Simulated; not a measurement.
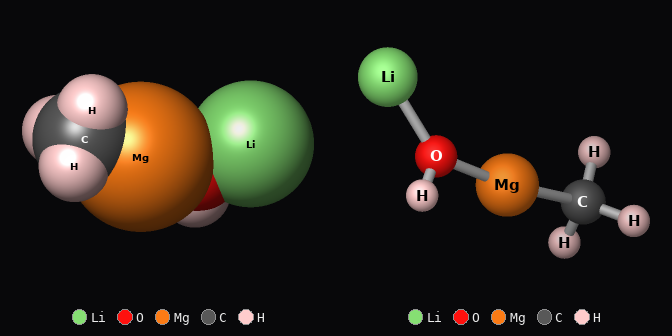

Simulated data, not a measurement (program: the program).

The same structure drawn twice, from different directions.

State: charge +1, singlet.

Describe the molecule.

It has 8 atoms: 1 carbon, 4 hydrogen, 1 lithium, 1 magnesium and 1 oxygen (CH₄LiMgO⁺). Coordination: 1 O trigonal planar; 1 Mg linear; 1 C tetrahedral.

The PBE0-D4/def2-TZVP run behind this (8 atoms in its input) needed 20 s of wall time on 2 threads of Arm Neoverse V2. The host was shared, so the time is rough. The program was a development build.
